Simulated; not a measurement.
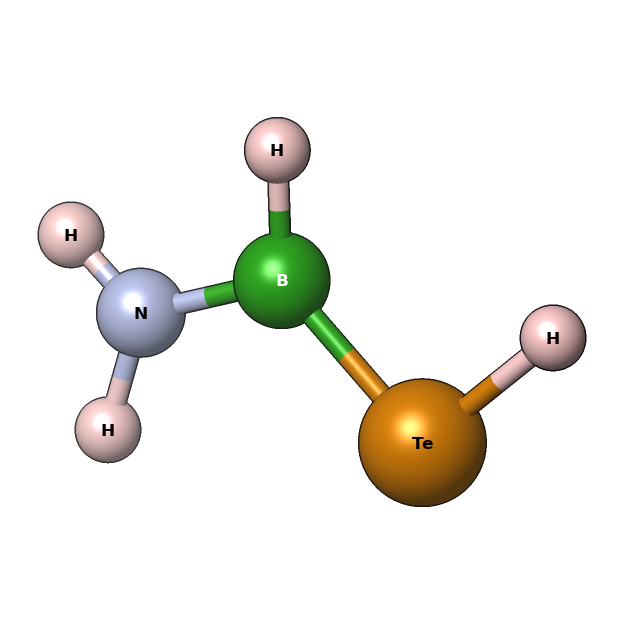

The picture comes from a calculation with the program.

Geometry: atoms displaced at random (about 0.1 Å) from a stationary point of GFN2-xTB.

Question: Which formula does it have?

Answer: BH4NTe, 7 atoms: 1 boron, 4 hydrogen, 1 nitrogen and 1 tellurium.

Question: Write the SMILES.

Answer: NB[TeH]

Timing: the CCSD(T)/def2-TZVPP run behind this (7 atoms in its input) needed 2.6 min on 4 threads (processor not recorded). The program was a development build.
